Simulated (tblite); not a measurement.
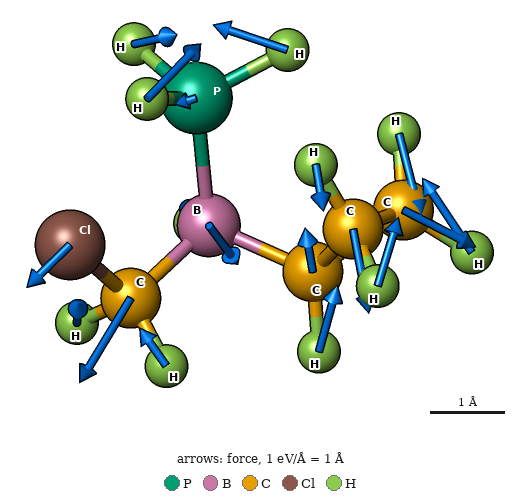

Starting geometry of C4H11BClP with the computed forces as blue arrows. Style: ball-and-stick. Shown face on.

Theory: tblite, GFN2-xTB geometry optimisation, gas phase. 

### Is this structure relaxed? If not, where do the atoms go?

It isn't relaxed: the largest force vector, on a C atom, is 1.40 eV/Å. The final displacements follow the starting forces only in part (cosine between the two patterns 0.33). The atom that moves furthest after the best rigid fit is the Cl atom (0.85 Å). By element the largest moves are Cl 0.85 Å, H 0.71 Å, C 0.33 Å, P 0.12 Å, B 0.12 Å. Among the contacts that change: Cl–P 2.957 → 2.746 Å, B–P 1.895 → 1.964 Å, H–P 1.421 → 1.379 Å, C–H 1.122 → 1.082 Å. Bond angles that change, for instance: H–P–H 111.4° → 97.3°, B–P–H 112.1° → 125.8°, H–P–H 109.2° → 96.1°. Among other motions, torsion angles change about B–P by about 25°, B–C by about 25°. After 115 geometry steps the energy has fallen by 1.023 eV. The run took 1.4 s on 1 thread of Arm Neoverse N1, on a shared host.
